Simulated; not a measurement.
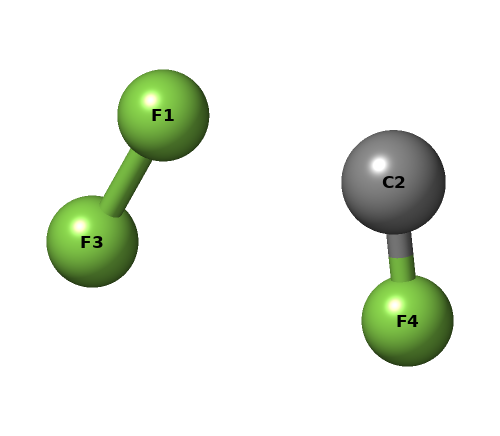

Atoms carry their numbers in the input. Charge +1, singlet. The geometry was computed by an optimisation with PBE0-D4/def2-TZVP. No frequency run is at hand to confirm it as a minimum.

Give the bond lengths.

```
 bond  length (Å)
F1–F3       1.376
C2–F4       1.164
```

Timing: the PBE0-D4/def2-TZVP run behind this (4 atoms in its input) needed 23 s (wall time) on 2 threads of Arm Neoverse V1. The host was shared with other jobs. The program was a development build.
